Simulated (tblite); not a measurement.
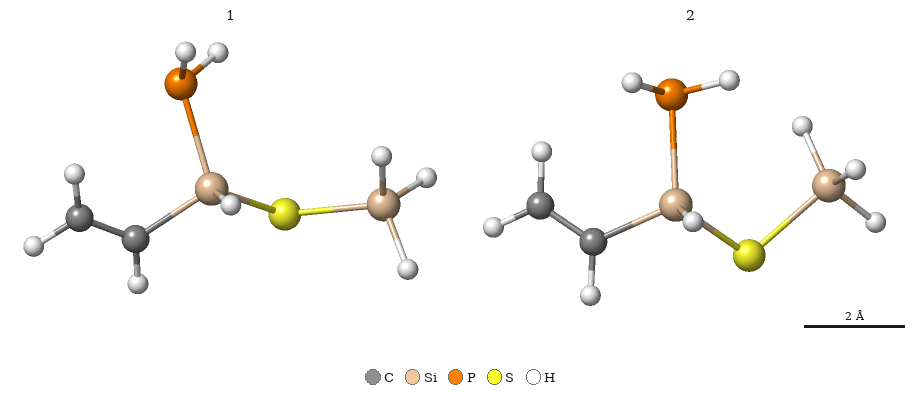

Two geometries of C$_{2}$H$_{9}$PSSi$_{2}$, drawn at one scale. One is the start of a relaxation, the other its converged end. The picture is a ball-and-stick view, seen face on.

The calculation used tblite, GFN2-xTB geometry optimisation, gas phase. 

### Which of the two is the end point?

Structure 2 is the relaxed one. The largest move after the best rigid fit is that of an H atom, 2.40 Å. Largest moves by element: H 2.40 Å, S 1.03 Å, P 0.70 Å, Si 0.64 Å, C 0.63 Å. Among the contacts that change: H–P 1.438 → 1.382 Å, S–Si 2.122 → 2.165 Å, P–Si 2.213 → 2.248 Å, H–Si 1.474 → 1.451 Å. Among the angles between lasting bonds that change: H–P–H 115.3° → 92.3°, Si–P–H 111.0° → 95.0°, Si–P–H 107.5° → 93.3°. Groups turn about S–Si by about 60°, S–Si by about 35°, C–Si by about 35°. Over 181 geometry steps the energy falls by 0.861 eV.

Run time: the GFN2-xTB geometry optimisation behind this (15 atoms in its input) took 1.4 s of wall time on one thread of Arm Neoverse V2, with a peak memory of 0.18 GiB. The host was shared with other jobs.
